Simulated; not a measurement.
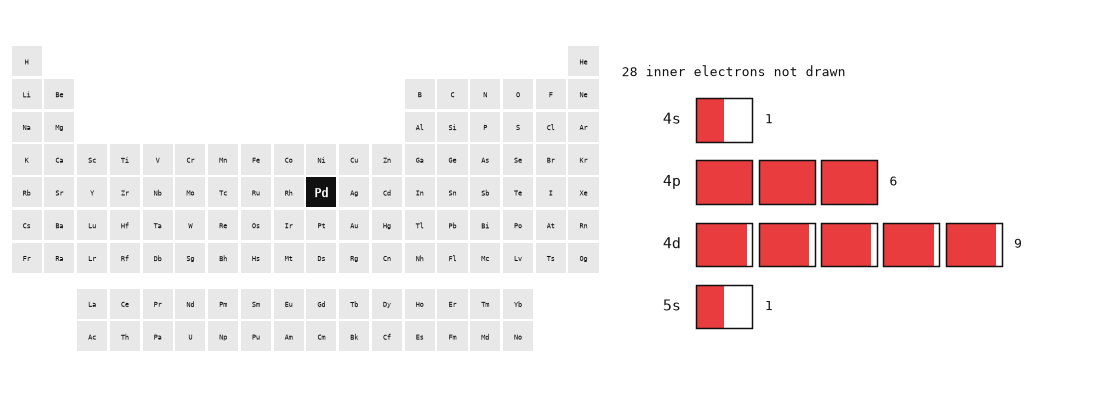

Figure 1. Left, the place of palladium in the periodic table; right, the outer shells as the input fills them: a box for each of the 2l + 1 orbitals, shaded by the share of the shell that is filled, with the electron count at the right.

# Run report: Pd⁺, atomic calculation

System: the Pd⁺ ion in the configuration [Ar] 3d10 4s1 4p6 4d9 5s1 (high spin).
Method: scalar-relativistic Kohn-Sham, r2SCAN, spin-polarised, spherical densities, finite nucleus (the in-house radial solver).

## Input
```
Z 46
configuration [Ar] 3d10 4s1 4p6 4d9 5s1
relativity scalar-relativistic
functional r2scan,r2scan
spin polarised
nucleus finite rms 4.5318 fm
c 137.035999084
```

Energies in input and log are in hartree, lengths in bohr (the nuclear radius in fm).

Hardware: 1 CPU thread, shared host.

## The program's output
```
1s      1   1.0000        -890.62586187
2s      1   1.0000        -131.16130650
2p      1   3.0000        -117.56677185
3s      1   1.0000         -24.45259063
3p      1   3.0000         -19.94714870
3d      1   5.0000         -12.80962045
4s      1   1.0000          -3.92201378
4p      1   3.0000          -2.61607928
4d      1   5.0000          -0.74639245
5s      1   1.0000          -0.48928271
1s      2   1.0000        -890.61426109
2s      2   1.0000        -131.14366124
2p      2   3.0000        -117.55037133
3s      2   1.0000         -24.43774867
3p      2   3.0000         -19.92983978
3d      2   5.0000         -12.78670838
4s      2   0.0000          -3.80766412
4p      2   3.0000          -2.51244395
4d      2   4.0000          -0.66399120
5s      2   0.0000          -0.41298574
Etot -5042.896056070126
Ekin 5230.684099729761
Encl -12157.203873910928
Eh 2027.2408458507712
Exc -143.6171277397309
err 2.7370491643600964e-06
it 13
```

## Orbitals

```tsv
orbital	occupation	energy (eV)	⟨r⟩ (bohr)	outer maximum (bohr)
1s up	1	−24235.2	0.03186	0.0207
1s down	1	−24234.8	0.03186	0.0207
2s up	1	−3569.1	0.1383	0.117
2s down	1	−3568.6	0.1383	0.117
2p up	3	−3199.2	0.1206	0.0934
2p down	3	−3198.7	0.1206	0.0934
3s up	1	−665.389	0.3783	0.341
3s down	1	−664.985	0.3783	0.341
3p up	3	−542.790	0.3780	0.335
3p down	3	−542.319	0.3779	0.335
3d up	5	−348.568	0.3575	0.283
3d down	5	−347.944	0.3573	0.283
4s up	1	−106.723	0.9403	0.850
4s down	0	−103.612	0.9441	0.852
4p up	3	−71.187	1.028	0.905
4p down	3	−68.367	1.033	0.908
4d up	5	−20.310	1.360	1.06
4d down	4	−18.068	1.376	1.07
5s up	1	−13.314	2.722	2.35
5s down	0	−11.238	2.789	2.37
```

## Slater integrals of the outer shells (hartree)

| integral | value |
| --- | --- |
| F0(5s,5s) | 0.3311 |
| F0(5s,4d) | 0.4035 |
| G2(5s,4d) | 0.0660 |
| F0(5s,4p) | 0.4177 |
| G1(5s,4p) | 0.0259 |
| F0(5s,4s) | 0.4211 |
| G0(5s,4s) | 0.0170 |
| F0(4d,4d) | 0.6693 |
| F2(4d,4d) | 0.3318 |
| F4(4d,4d) | 0.2164 |
| F0(4d,4p) | 0.7536 |
| F2(4d,4p) | 0.3703 |
| G1(4d,4p) | 0.4651 |
| G3(4d,4p) | 0.2841 |

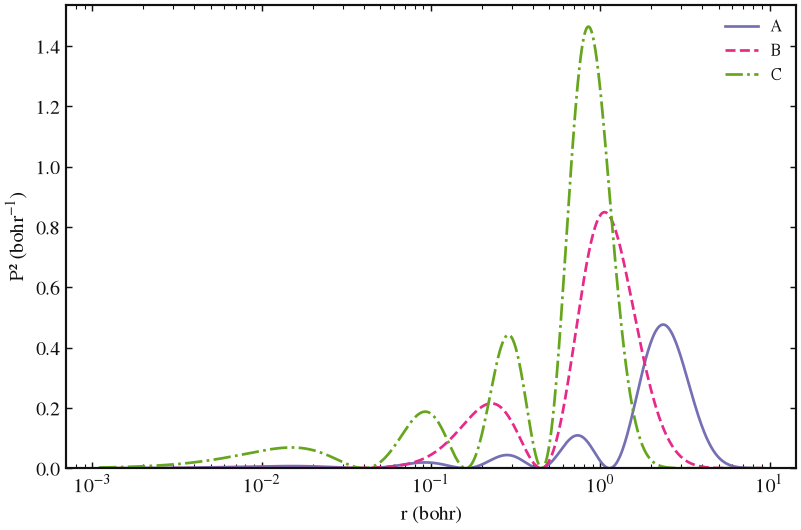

Figure 2. The radial probability densities P² of 4d up, 4s up and 5s up. A is 5s up; B is 4d up; C is 4s up. 4s up: outer maximum at 0.850 bohr, ⟨r⟩ = 0.940 bohr, 3 nodes, eigenvalue −106.7 eV; 4d up: outer maximum at 1.06 bohr, ⟨r⟩ = 1.36 bohr, 1 node, eigenvalue −20.3 eV; 5s up: outer maximum at 2.35 bohr, ⟨r⟩ = 2.72 bohr, 4 nodes, eigenvalue −13.3 eV.

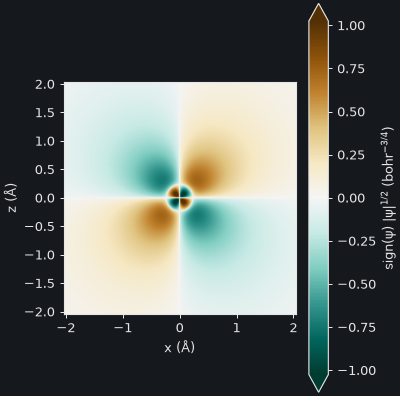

Figure 3. One occupied orbital of down spin is shown. In the xz plane through the nucleus, the colour gives the signed square root of ψ. (1 bohr = 0.529 Å.) The radial function comes from the spherical calculation and is multiplied by a real spherical harmonic; the overall sign is chosen so that the largest lobe of P(r) is positive; at the scalar-relativistic level it is the large component. It is 4d(xz) of down spin. It has the nodal planes xy and yz and 1 radial node, at r = 0.446 bohr. The outermost maximum of P² lies at 1.07 bohr, ⟨r⟩ = 1.38 bohr, 90 % of the charge lies within 2.18 bohr, and the eigenvalue is −18.1 eV, with 4 electrons in the shell for this spin.

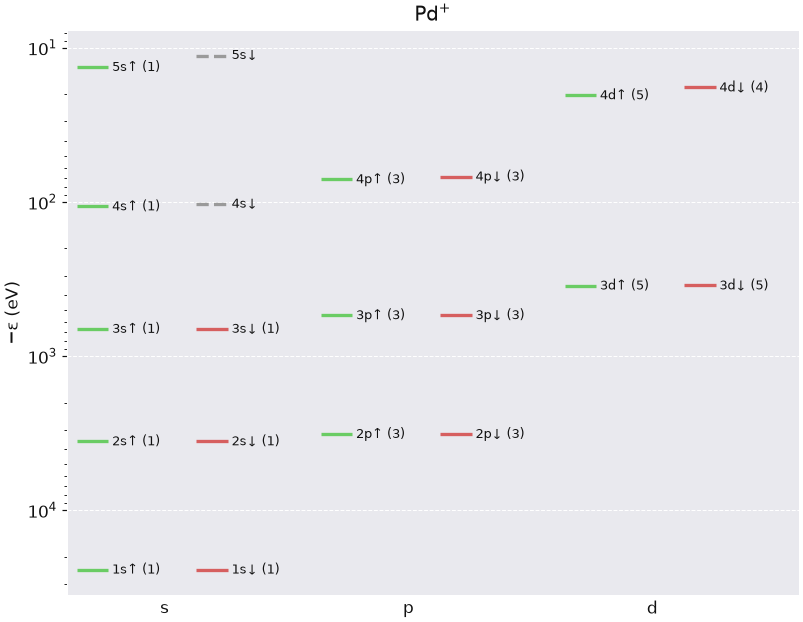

Figure 4. The occupied levels and a few empty ones, on a logarithmic scale of binding energy, are drawn by angular momentum (occupations in brackets, up spins at the left of each column and down spins at the right, empty levels dashed). The highest occupied level is 5s up at −13.3 eV. The highest 5 occupied levels, from the top down, are 5s up (−13.3 eV), 4d down (−18.1 eV), 4d up (−20.3 eV), 4p down (−68.4 eV), 4p up (−71.2 eV). The lowest empty level drawn is 4s down at −103.6 eV. The largest exchange splitting (down less up) among the shells drawn in both spins is that of 4s, 3.11 eV. The order isn't aufbau: the empty 4s down level lies under the highest occupied one.

## Results in brief

- outcome: converged
- total energy: −5042.8961 hartree
- kinetic energy: 5230.6841 hartree
- electron–nucleus energy: −12157.2039 hartree
- Hartree energy: 2027.2408 hartree
- exchange–correlation energy: −143.617128 hartree
- radius at density 0.001 e/bohr³: 3.95 bohr
- SCF iterations: 13

The run behind this took 0.17 s (wall time) on one thread (processor not recorded).
